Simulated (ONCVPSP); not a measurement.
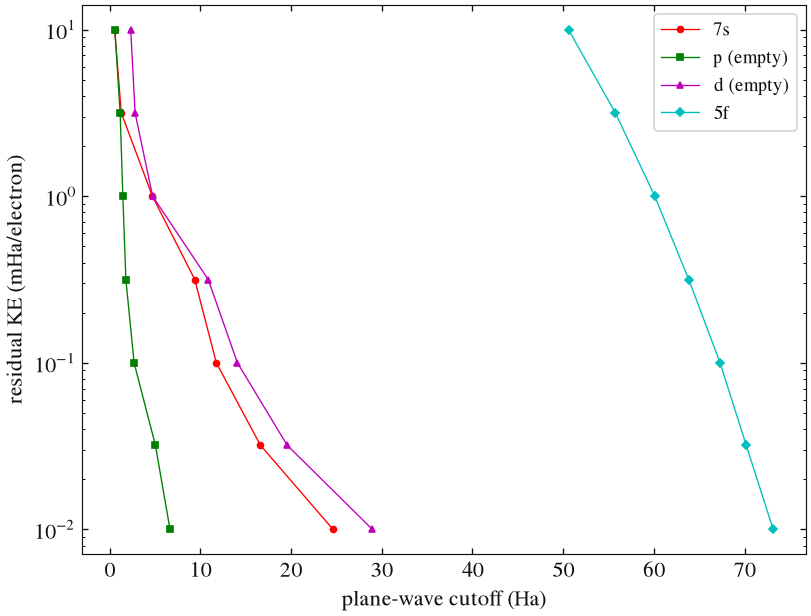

Residual kinetic energy of the pseudo-waves (the first of each channel, and further valence shells) beyond the plane-wave cutoff, as the generator prints it.

Input of ONCVPSP 4.0.1:

```
# ATOM AND REFERENCE CONFIGURATION
# atsym  z   nc   nv     iexc    psfile
  Cf 98.00   15    2  -116133      upf
#
#   n    l    f
    1    0    2.00
    2    0    2.00
    2    1    6.00
    3    0    2.00
    3    1    6.00
    3    2   10.00
    4    0    2.00
    4    1    6.00
    4    2   10.00
    4    3   14.00
    5    0    2.00
    5    1    6.00
    5    2   10.00
    6    0    2.00
    6    1    6.00
    5    3   10.00
    7    0    2.00
#
# PSEUDOPOTENTIAL AND OPTIMIZATION
# lmax
    3
#
#   l,   rc,      ep,       ncon, nbas, qcut
    0    3.55    0.00    3    7    1.40
    1    3.70    0.17    3    6    1.70
    2    3.80    0.11    3    7    2.40
    3    1.40    0.00    4    8   12.50
#
# LOCAL POTENTIAL
# lloc, lpopt,  rc(5),   dvloc0
    4    5    1.00    2.00
#
# VANDERBILT-KLEINMAN-BYLANDER PROJECTORs
# l, nproj, debl
    0    2    2.10
    1    2    0.70
    2    1    3.90
    3    2    2.30
#
# MODEL CORE CHARGE
# icmod, fcfact, rcfact
    3    2.75    1.30
#
# LOG DERIVATIVE ANALYSIS
# epsh1, epsh2, depsh
   -2.00    5.00    0.02
#
# OUTPUT GRID
# rlmax, drl
    6.00    0.01
#
# TEST CONFIGURATIONS
# ncnf
    4
# nvcnf
#   n    l    f
    2
    5    3   10.00
    7    0    1.00
#
    2
    5    3   10.00
    7    0    0.00
#
    2
    5    3    9.00
    7    0    0.00
#
    3
    5    3   10.00
    7    0    1.00
    6    2    1.00
#
```

Command:
```bash
oncvpsp.x < Cf.dat > Cf.out
```

Functional and relativity: PBEsol, scalar-relativistic.

In the p channel the program set the typed energies aside and used 0.050, 0.750 Ha. In the d channel the program set the typed energies aside and used -0.029 Ha.

Which cutoffs does the potential need for its occupied states?

Answer. 60 Ha for 1 mHa and 67 Ha for 0.1 mHa per electron. The first is set by 5f.

At which cutoff does each wave reach 1 mHa per electron?

Answer. 5f: 60 Ha; d (empty): 4.8 Ha; 7s: 4.7 Ha; p (empty): 1.5 Ha.

Which wave is the hardest at 1 mHa per electron, and which settings govern it?

Answer. 5f, with rc = 1.40 bohr and qcut = 12.5 1/bohr. The optimisation minimises, but can't always remove, the kinetic energy above qcut²/2 = 78.1 Ha, and a larger rc would as a rule soften the wave at some cost in transferability.

The potential isn't sound: its ghost test gives GHOST(-) flagged for s at -359.1 eV, s at -28.9 eV, p at -267.1 eV, p at -3.5 eV, p at -0.63 eV; GHOST(+) flagged for d at 215.9 eV (the first five of each kind).

The ONCVPSP run behind this needed 6.5 s (wall time) on one thread (processor not recorded).
